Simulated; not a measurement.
## Electronic structure of CdClH₂N in real space

```xyz
5

N    -0.3394    0.9827   -0.3770
Cd    0.5408   -0.7270    0.1999
Cl    1.7044   -2.5903    0.7887
H    -1.0711    0.8100   -1.0577
H    -0.7848    1.4508    0.4047
```

Geometry: PBE0-D4/def2-TZVP; core potentials replace the inner electrons of Cd.

Computed with RKS PBE0-D4/def2-TZVPP.

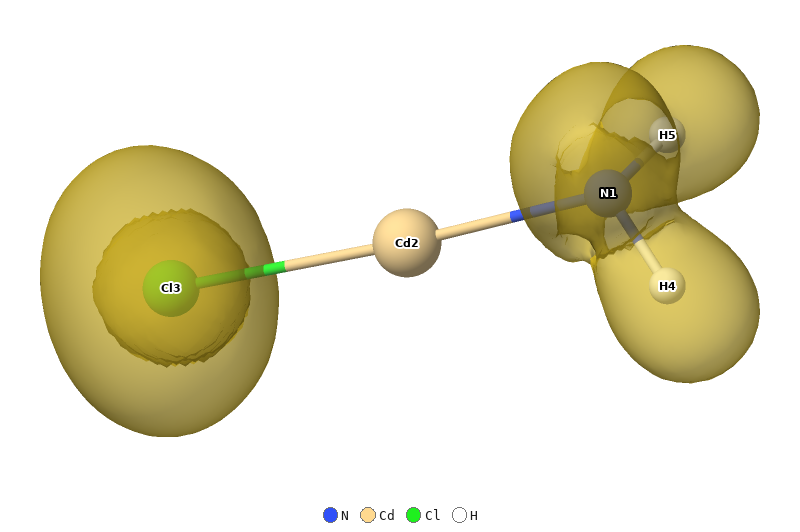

Figure 1. Isosurface of the ELF at 0.75 (yellow), seen at a tilt. Only the valence region is drawn (cores and ρ < 0.01 e/Å³ removed).

What do the ELF domains correspond to?

The surface consists of one region wrapped around Cl (its valence shell) and one joined region spread over several atoms (H, N), in which their bonds and any lone pairs are merged.


Cd–N (2.01 Å): the ELF peaks at about 0.85 in the valence shell of N, 0.6 Å from its nucleus, and is about 0.25 at the midpoint. Cd–Cl (2.27 Å): the ELF peaks at about 0.80 in the valence shell of Cl, 0.8 Å from its nucleus, and is about 0.35 at the midpoint.

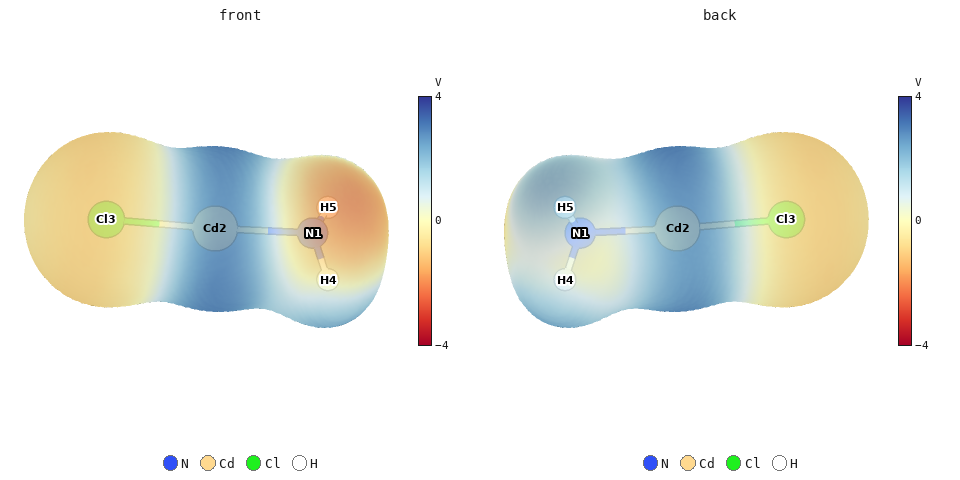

Figure 2. The electrostatic potential painted on the density surface at 0.004 e/bohr³, seen from the front and from behind; red is negative and blue positive.

Describe the electrostatic potential map.

The most negative region (about −1.9 V) lies over N1, the most positive (about +3.0 V) over Cd2. N1 is a likely acceptor of a hydrogen bond.

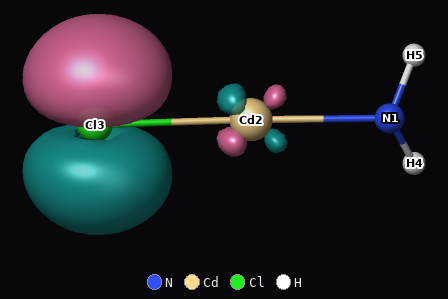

Figure 3. The HOMO−1 at ±0.15 Å⁻³ᐟ² (teal and pink are the two phases), seen at a tilt.

Where does this orbital lie, and at what energy?

By Hirshfeld shares it lies mainly on Cl3 (about 90 %) and Cd2 (about 10 %); largely a lone pair of Cl3. Its energy is −8.56 eV.

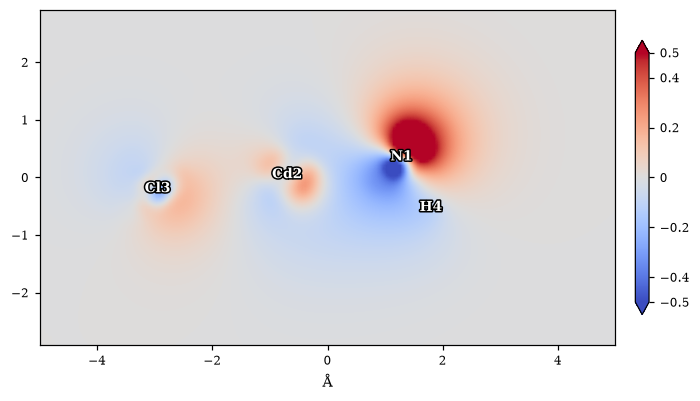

Figure 4. The HOMO on the plane of atoms Cd2, N1 and H4 (values in Å⁻³ᐟ²; the overall sign is arbitrary).

What is the character of this orbital?

By Hirshfeld shares it lies mainly on N1 (about 70 %) and Cd2 (about 15 %); largely a lone pair of N1. Its energy is −7.39 eV.

Time and hardware: the PBE0-D4/def2-TZVPP single point behind this (5 atoms in its input) took 2.4 s of wall time on 2 threads (processor not recorded). The command was `dft run in.yaml --threads 2 --pin off --events-out ev --progress --plain --max-ram 20480MiB --backend cpu`. The program was a development build.
